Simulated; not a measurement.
# The potential across La/W(100)

A slab of La/W(100) between vacuum on both sides (PBE, 6 × 6 k-points in the plane). The curve is the electrostatic potential energy of an electron, averaged over planes parallel to the surface; zero is the Fermi level.

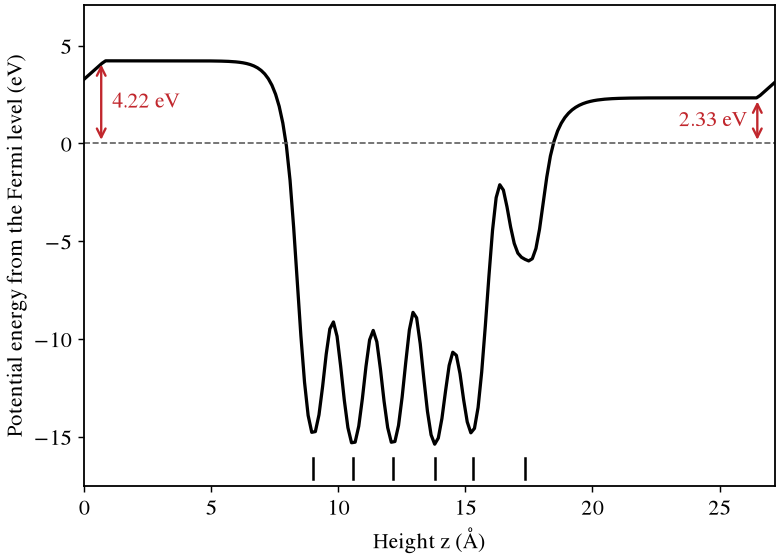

Away from the slab the potential is flat, and its height above the Fermi level is the work function: 2.33 eV on the upper face and 4.22 eV on the lower one. The difference of 1.89 eV is the step that the slab's dipole makes between its two sides. The kink at the cell's edge is the counter-step of the dipole correction. The ticks at the foot mark the six atomic layers, the adsorbate among them, 8.3 Å from the first to the last. There is one La atom to 20.0 Å² of surface. La sits on the upper face alone, in hollows; whether it would rather sit elsewhere isn't told here. The lower face is bare. Near the atoms the curve depends on how their cores are smoothed; only its flat parts count here. With so few layers the work function can still change by about a tenth of an eV as the slab grows.

Values given without a source come from calculations.

Run time: 4.5 min on 4 threads of Intel Xeon 6975P-C (Granite Rapids), shared host (relaxation of atoms and DOS, PBE, LaW10, 22 atoms, k-mesh 6×6×1, cutoff 420 eV).
